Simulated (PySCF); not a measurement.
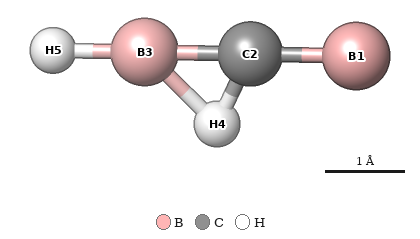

The starting structure (ball-and-stick view, seen at a tilt; atoms are numbered from 1 in the order of the input).

**Run report: CH$_{2}$B$_{2}$, geometry relaxation**

System: CH$_{2}$B$_{2}$.
Method: RKS PBE-D4/def2-SVP, density fitting (PySCF 2.14.0).

The input
```python
import json, numpy as np
from pyscf import gto, scf, dft, mp, cc
EV, BOHR = 27.211386245988, 0.529177210903
mol = gto.M(atom="""
B -0.491997 1.084646 -0.646276
C 0.000003 0.000888 0.001504
B 0.492684 -1.083526 0.647663
H 0.288927 -0.800322 -0.629515
H 0.918162 -2.023886 1.205977
""", basis="def2-svp", charge=0, spin=0, max_memory=4335, verbose=0)
def mean_field(mol, dm=None):
    mf = dft.RKS(mol, xc="pbe").density_fit()
    mf.conv_tol = 1e-9; mf.grids.level = 4
    mf.kernel(dm0=dm)
    if not mf.converged: mf = mf.newton().run(mf.mo_coeff, mf.mo_occ)
    assert mf.converged
    return mf
def d4(mol):
    from pyscf.dispersion.dftd4 import DFTD4Dispersion
    real = gto.M(atom=[(mol.atom_pure_symbol(i), mol.atom_coord(i)) for i in range(5)], unit='B', charge=mol.charge, spin=None, basis='def2-svp', verbose=0)
    r = DFTD4Dispersion(real, xc="pbe", atm=True).get_dispersion(grad=True); return r["energy"], r["gradient"]
def energy_and_gradient(mol, dm=None):
    mf = mean_field(mol, dm); e, g = d4(mol)
    return mf, (mf.e_tot + e) * EV, (mf.nuc_grad_method().kernel()[:5] + g) * EV / BOHR
out = {}
# rational-function steps on a BFGS-updated Hessian; the first Hessian (eV/A^2) comes from GFN2-xTB
H = np.load("h0.npy"); x = mol.atom_coords(unit="A").ravel(); dm = old = None; trust = 0.2; steps = []
for it in range(90):
    mol.set_geom_(x.reshape(-1, 3), unit="A"); mf, e, g = energy_and_gradient(mol, dm); g = g.ravel(); dm = mf.make_rdm1()
    print(f"relax step {it + 1}: E = {e:.6f} eV, largest force component {abs(g).max():.4f} eV/A", flush=True); steps.append([e, x.reshape(-1, 3).tolist(), (-g).reshape(-1, 3).tolist()])
    if abs(g).max() < 0.03: out['converged'] = True; break
    if old is not None:
        s, z = x - old[0], g - old[1]
        if s @ z > 1e-8: H = H + np.outer(z, z) / (s @ z) - np.outer(H @ s, H @ s) / (s @ H @ s)
        trust = max(0.03, trust / 2) if e > old[2] + 1e-4 else min(0.35, trust * 1.3)
    w, V = np.linalg.eigh(H); w = np.maximum(abs(w), 0.08); f = V.T @ g; M = np.diag(np.append(w, 0.0)); M[-1, :-1] = M[:-1, -1] = f
    dx = V @ (-f / (w - np.linalg.eigvalsh(M)[0])); big = np.linalg.norm(dx.reshape(-1, 3), axis=1).max(); dx *= min(1, trust / big)
    old = (x, g, e); x = x + dx
out.update(energy=e, forces=steps[-1][2], positions=steps[-1][1], steps=steps)
out['s2'] = mf.spin_square()[0]; out['nelec'] = mol.nelec
print(f"Total energy {out['energy']:.6f} eV, <S^2> {out['s2']:.4f}")
json.dump(out, open("out.json", "w"), default=float)
```

Launch command:
```bash
OMP_NUM_THREADS=2 python run.py
```

Log
```
relax step 1: E = -2410.159154 eV, largest force component 5.6075 eV/A
relax step 2: E = -2410.987901 eV, largest force component 2.7704 eV/A
relax step 3: E = -2411.228195 eV, largest force component 0.7885 eV/A
relax step 4: E = -2411.249387 eV, largest force component 1.7777 eV/A
relax step 5: E = -2411.284056 eV, largest force component 2.2743 eV/A
relax step 6: E = -2411.279002 eV, largest force component 1.7612 eV/A
relax step 7: E = -2411.365092 eV, largest force component 0.9691 eV/A
relax step 8: E = -2411.397677 eV, largest force component 1.2684 eV/A
relax step 9: E = -2411.465950 eV, largest force component 1.0438 eV/A
relax step 10: E = -2411.502964 eV, largest force component 0.4020 eV/A
relax step 11: E = -2411.567624 eV, largest force component 0.6046 eV/A
relax step 12: E = -2411.589093 eV, largest force component 0.8148 eV/A
relax step 13: E = -2411.611796 eV, largest force component 0.6396 eV/A
relax step 14: E = -2411.607594 eV, largest force component 0.4985 eV/A
relax step 15: E = -2411.610052 eV, largest force component 0.9480 eV/A
relax step 16: E = -2411.615135 eV, largest force component 0.4507 eV/A
relax step 17: E = -2411.619293 eV, largest force component 0.3086 eV/A
relax step 18: E = -2411.619773 eV, largest force component 0.2743 eV/A
relax step 19: E = -2411.621267 eV, largest force component 0.0889 eV/A
relax step 20: E = -2411.620859 eV, largest force component 0.2131 eV/A
relax step 21: E = -2411.621851 eV, largest force component 0.0537 eV/A
relax step 22: E = -2411.621940 eV, largest force component 0.0286 eV/A
```

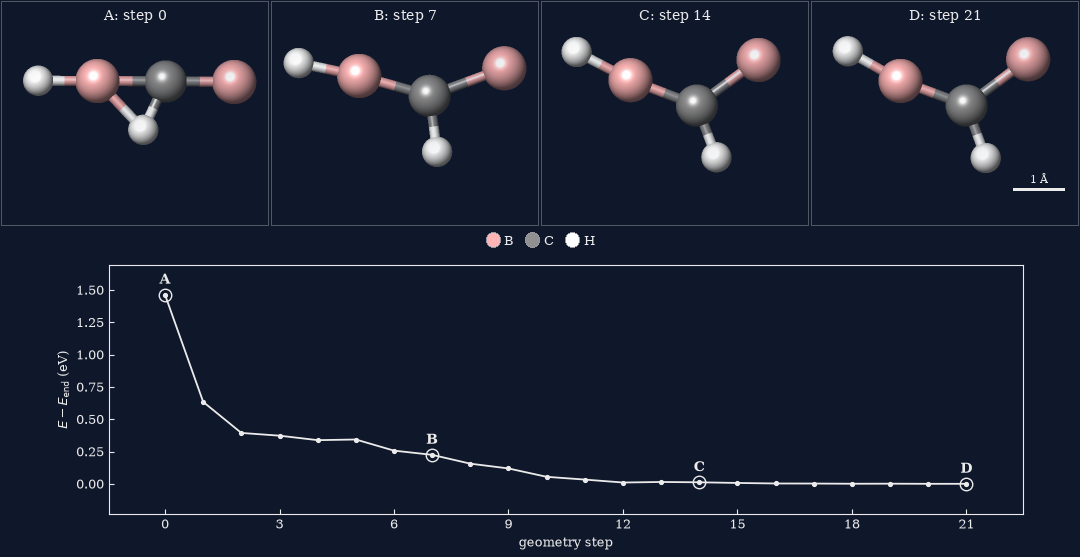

Frames of the relaxation (ball-and-stick view, seen at a tilt) above the curves, on which the letters mark them (the first geometry is step 0 here and step 1 in the log).

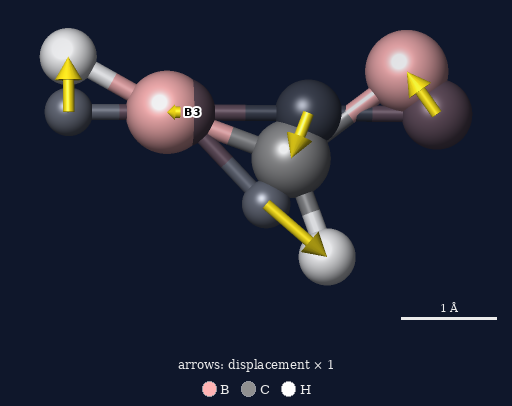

Start (faint) and end (solid) with the displacements as yellow arrows, at true length (ball-and-stick view, seen at a tilt). The two geometries are laid on each other by the best rigid fit. After 21 geometry steps the energy has fallen by 1.463 eV. The largest force component goes from 5.6 to 0.029 eV/Å. H4 moves most after the best rigid fit: 0.85 Å. By element the largest moves are H 0.85 Å, B 0.55 Å, C 0.51 Å. Distances before and after: B3–H4 1.324 → 2.270 Å, B1–C2 1.355 → 1.530 Å, C2–H4 1.060 → 1.105 Å, C2–B3 1.355 → 1.393 Å. Bonds break: B3–H4 (1.32 → 2.27 Å). Among the angles that change: B3–C2–H4 65.2° → 130.3°, B1–C2–B3 179.9° → 122.7°, C2–B3–H5 179.9° → 171.0°. (Atoms are counted from 1 in the order of the input.)

```
Total energy -2411.621940 eV, <S^2> 0.0000
```

Trajectory as extended XYZ (Å, eV, eV/Å), 22 frames, from step=1 to step=22
```
5
Properties=species:S:1:pos:R:3:forces:R:3 step=1 energy=-2410.15915
B    -0.4920    1.0846   -0.6463   -2.5358   5.6075  -3.2024
C     0.0000    0.0009    0.0015    1.5756  -3.0279   4.7572
B     0.4927   -1.0835    0.6477    0.1785  -0.0292   2.5084
H     0.2889   -0.8003   -0.6295    0.5725  -2.0520  -4.0806
H     0.9182   -2.0239    1.2060    0.2091  -0.4984   0.0175
5
Properties=species:S:1:pos:R:3:forces:R:3 step=2 energy=-2410.98790
B    -0.4975    1.0972   -0.6512   -1.2362   2.7704  -1.3326
C     0.0201   -0.0434    0.0251    0.6649  -1.4020   1.2458
B     0.4982   -1.0791    0.7636    0.3297  -0.6552   0.8833
H     0.2506   -0.7382   -0.8157    0.1404  -0.5070  -1.0267
H     0.9363   -2.0588    1.2577    0.1013  -0.2063   0.2302
5
Properties=species:S:1:pos:R:3:forces:R:3 step=3 energy=-2411.22820
B    -0.5265    1.1844   -0.5473   -0.3290   0.7885  -0.0426
C     0.0336   -0.0761    0.0210    0.2663  -0.7585  -0.6882
B     0.5182   -1.1275    0.7674    0.1722  -0.3467   0.4090
H     0.2227   -0.6908   -0.9384   -0.0913   0.2528   0.1897
H     0.9600   -2.1127    1.2769   -0.0182   0.0638   0.1321
5
Properties=species:S:1:pos:R:3:forces:R:3 step=4 energy=-2411.24939
B    -0.5496    1.2368   -0.5578    0.5039  -1.1257   0.5719
C     0.0570   -0.1608   -0.1408    0.2083  -0.2179   1.7636
B     0.5146   -1.1044    0.8610   -0.6369   1.2487  -1.7777
H     0.2400   -0.7455   -1.0537    0.0515  -0.2489  -0.7889
H     0.9461   -2.0491    1.4709   -0.1267   0.3439   0.2311
5
Properties=species:S:1:pos:R:3:forces:R:3 step=5 energy=-2411.28406
B    -0.5501    1.2633   -0.3886    0.6761  -1.5397   0.5936
C     0.0700   -0.1844   -0.0801   -0.3761   0.5683  -2.2743
B     0.5460   -1.1979    0.7547    0.0055   0.0328   0.3370
H     0.1851   -0.6285   -1.1812   -0.1919   0.6863   1.4943
H     0.9572   -2.0757    1.4748   -0.1136   0.2523  -0.1506
5
Properties=species:S:1:pos:R:3:forces:R:3 step=6 energy=-2411.27900
B    -0.4933    1.0867   -0.6854   -0.3180   0.7876   0.0763
C     0.0640   -0.1634   -0.0931    0.2644  -0.8583  -1.1911
B     0.5209   -1.1305    0.7803    0.3681  -0.5898   1.7612
H     0.2151   -0.7075   -1.0849   -0.0580   0.1735   0.1509
H     0.9016   -1.9085    1.6627   -0.2565   0.4870  -0.7973
5
Properties=species:S:1:pos:R:3:forces:R:3 step=7 energy=-2411.36509
B    -0.5130    1.1471   -0.5816   -0.0822   0.2348   0.2202
C     0.0646   -0.1742   -0.1232    0.2549  -0.4861   0.8150
B     0.5097   -1.0952    0.8431   -0.4507   0.9340  -0.9691
H     0.2319   -0.7307   -1.0581    0.0633  -0.2724  -0.7409
H     0.9151   -1.9703    1.4995    0.2147  -0.4103   0.6749
5
Properties=species:S:1:pos:R:3:forces:R:3 step=8 energy=-2411.39768
B    -0.5167    1.1676   -0.5515    0.5056  -1.1286   0.5392
C     0.0923   -0.2521   -0.2180    0.1803  -0.2920   1.0023
B     0.5219   -1.1167    0.8602   -0.4210   0.8074  -1.2684
H     0.2075   -0.7182   -1.2277   -0.0044   0.0249   0.0391
H     0.9033   -1.9040    1.7168   -0.2605   0.5882  -0.3122
5
Properties=species:S:1:pos:R:3:forces:R:3 step=9 energy=-2411.46595
B    -0.5138    1.1615   -0.4958    0.3158  -0.6873   0.4435
C     0.0868   -0.2352   -0.1649   -0.1619   0.2110  -1.0438
B     0.5261   -1.1351    0.8085    0.0215  -0.0217   0.2110
H     0.2010   -0.6903   -1.2018   -0.0763   0.2669   0.4646
H     0.9083   -1.9241    1.6338   -0.0991   0.2312  -0.0753
5
Properties=species:S:1:pos:R:3:forces:R:3 step=10 energy=-2411.50296
B    -0.5099    1.1100   -0.5335    0.0692  -0.1490   0.3276
C     0.0827   -0.2587   -0.1928    0.0954  -0.1777  -0.4020
B     0.5130   -1.1176    0.8252   -0.0431   0.0816   0.0595
H     0.2393   -0.6957   -1.2126   -0.0362   0.0550   0.0538
H     0.8834   -1.8610    1.6933   -0.0852   0.1901  -0.0390
5
Properties=species:S:1:pos:R:3:forces:R:3 step=11 energy=-2411.56762
B    -0.4198    1.0693   -0.4988    0.0360   0.0792   0.1816
C     0.1609   -0.3227   -0.2907    0.0603  -0.4596   0.6046
B     0.5189   -1.0907    0.8392   -0.0195   0.1725  -0.3492
H     0.1159   -0.7670   -1.3017    0.0649  -0.1083  -0.1788
H     0.8327   -1.7119    1.8310   -0.1417   0.3163  -0.2582
5
Properties=species:S:1:pos:R:3:forces:R:3 step=12 energy=-2411.58909
B    -0.5218    1.0062   -0.3417    0.2613  -0.7133   0.0160
C     0.0988   -0.4296   -0.3486   -0.1128   0.7341   0.8148
B     0.5176   -1.0914    0.8152   -0.0880  -0.0595  -0.4502
H     0.2844   -0.6939   -1.3949    0.0157  -0.1344  -0.3528
H     0.8295   -1.6137    1.8490   -0.0762   0.1732  -0.0278
5
Properties=species:S:1:pos:R:3:forces:R:3 step=13 energy=-2411.61180
B    -0.4393    1.0080   -0.3546    0.0162  -0.0844   0.0668
C     0.1332   -0.4140   -0.3320   -0.1481   0.4612  -0.6037
B     0.5004   -1.1083    0.8036    0.2084  -0.4785   0.6396
H     0.2428   -0.6936   -1.3983   -0.0112  -0.0423   0.0489
H     0.7717   -1.6141    1.8605   -0.0653   0.1440  -0.1516
5
Properties=species:S:1:pos:R:3:forces:R:3 step=14 energy=-2411.60759
B    -0.3735    1.0219   -0.3621   -0.0052   0.1536   0.0302
C     0.1885   -0.3944   -0.3409   -0.2210  -0.0826  -0.4985
B     0.5287   -1.0898    0.8113    0.0640  -0.1718  -0.0318
H     0.0758   -0.7722   -1.3860    0.1162   0.0929   0.3075
H     0.7896   -1.5879    1.8573    0.0459   0.0078   0.1926
5
Properties=species:S:1:pos:R:3:forces:R:3 step=15 energy=-2411.61005
B    -0.4083    0.9877   -0.3747   -0.0794   0.2031   0.0191
C     0.1574   -0.4251   -0.3638    0.1110  -0.2333   0.9480
B     0.4823   -1.1019    0.8246    0.0204   0.0923  -0.4696
H     0.2331   -0.7266   -1.4125    0.0522  -0.1912  -0.3694
H     0.7448   -1.5570    1.9061   -0.1044   0.1291  -0.1280
5
Properties=species:S:1:pos:R:3:forces:R:3 step=16 energy=-2411.61514
B    -0.4351    1.0060   -0.3296    0.0685  -0.2531   0.0202
C     0.1315   -0.4270   -0.3460   -0.0744   0.4507  -0.4012
B     0.4853   -1.1192    0.8020    0.0878  -0.2287   0.2330
H     0.2898   -0.6858   -1.4138   -0.0549  -0.0043   0.1335
H     0.7378   -1.5969    1.8676   -0.0269   0.0353   0.0145
5
Properties=species:S:1:pos:R:3:forces:R:3 step=17 energy=-2411.61929
B    -0.4049    1.0068   -0.3466    0.0200  -0.0453   0.0218
C     0.1573   -0.4183   -0.3531   -0.0851   0.2425   0.0568
B     0.5040   -1.1083    0.8016    0.0735  -0.2109   0.3086
H     0.2078   -0.7311   -1.4047    0.0212  -0.0840  -0.2404
H     0.7453   -1.5724    1.8835   -0.0297   0.0976  -0.1468
5
Properties=species:S:1:pos:R:3:forces:R:3 step=18 energy=-2411.61977
B    -0.4058    0.9955   -0.3511   -0.0448   0.1358   0.0210
C     0.1618   -0.4192   -0.3536    0.0254  -0.1418   0.1761
B     0.4974   -1.1094    0.8132    0.0079   0.0555  -0.2743
H     0.2045   -0.7306   -1.4130    0.0257  -0.0498  -0.0151
H     0.7518   -1.5604    1.8864   -0.0142   0.0002   0.0924
5
Properties=species:S:1:pos:R:3:forces:R:3 step=19 energy=-2411.62127
B    -0.4047    0.9975   -0.3402    0.0042   0.0008   0.0141
C     0.1604   -0.4245   -0.3569   -0.0266   0.0286  -0.0052
B     0.5023   -1.1122    0.8059    0.0359  -0.0638   0.0458
H     0.2058   -0.7297   -1.4194    0.0164  -0.0229   0.0342
H     0.7460   -1.5555    1.8931   -0.0299   0.0571  -0.0889
5
Properties=species:S:1:pos:R:3:forces:R:3 step=20 energy=-2411.62086
B    -0.4033    1.0086   -0.3324    0.0329  -0.0867   0.0064
C     0.1564   -0.4191   -0.3527   -0.0759   0.2131  -0.0108
B     0.4992   -1.1151    0.8005    0.0208  -0.0737   0.0697
H     0.2202   -0.7296   -1.4074    0.0055  -0.0367  -0.1422
H     0.7373   -1.5700    1.8758    0.0167  -0.0160   0.0771
5
Properties=species:S:1:pos:R:3:forces:R:3 step=21 energy=-2411.62185
B    -0.4059    1.0001   -0.3365    0.0040  -0.0091   0.0097
C     0.1573   -0.4227   -0.3550   -0.0207   0.0537  -0.0147
B     0.5013   -1.1144    0.8036    0.0138  -0.0383   0.0263
H     0.2160   -0.7302   -1.4147    0.0065  -0.0191  -0.0189
H     0.7413   -1.5585    1.8869   -0.0036   0.0127  -0.0024
5
Properties=species:S:1:pos:R:3:forces:R:3 step=22 energy=-2411.62194
B    -0.4048    0.9993   -0.3346    0.0040  -0.0079   0.0059
C     0.1581   -0.4235   -0.3561   -0.0143   0.0286  -0.0066
B     0.5005   -1.1157    0.8035    0.0104  -0.0167   0.0102
H     0.2167   -0.7318   -1.4160    0.0047  -0.0113  -0.0038
H     0.7396   -1.5549    1.8890   -0.0047   0.0073  -0.0056
```

Results in brief

- outcome: converged
- total energy: −2411.6219 eV
- largest force (length of the vector) at the end: 0.033 eV/Å
- hardware: 2 threads of Oxide Virtual Turin-like, 27 GiB of memory available, shared host
- wall time: 64 s (CPU time 2 min)
- peak memory: 0.54 GiB
